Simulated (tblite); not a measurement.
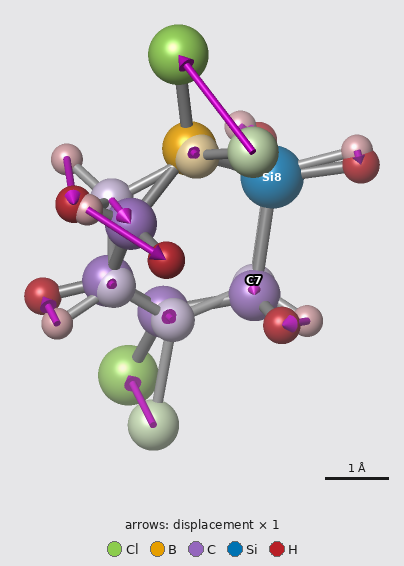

This is a relaxation of C$_{4}$H$_{7}$BCl$_{2}$Si. The starting structure is drawn faded, the final one solid; purple arrows show the displacements, at their true length. The two geometries are superimposed by the best rigid fit.

The picture is a ball-and-stick view, seen at a tilt.

These are results of GFN2-xTB geometry optimisation, gas phase in tblite, not measurements. 

### Describe the change and its energy.

The atom that moves furthest after the best rigid fit is a Cl atom (2.22 Å). By element the largest moves are Cl 2.22 Å, H 1.71 Å, C 0.66 Å, B 0.24 Å, Si 0.07 Å. Among the contacts that change: B–Cl 1.860 → 1.703 Å, C–Si 1.853 → 1.923 Å, C–Cl 1.792 → 1.742 Å, C–H 1.136 → 1.091 Å. Bond angles that change, for instance: Cl–B–Si 113.7° → 126.6°, Si–C–H 104.5° → 112.6°, C–Si–H 114.1° → 106.7°. Among other motions, torsion angles change about C–C by about 70°, C–C by about 45°, C–Si by about 25°. Over 153 geometry steps the energy falls by 82.3 kJ/mol.

The GFN2-xTB geometry optimisation behind this (15 atoms in its input) needed 2.5 s on one thread of Arm Neoverse N1, with a peak memory of 0.18 GiB. The host was shared, so the time is rough.
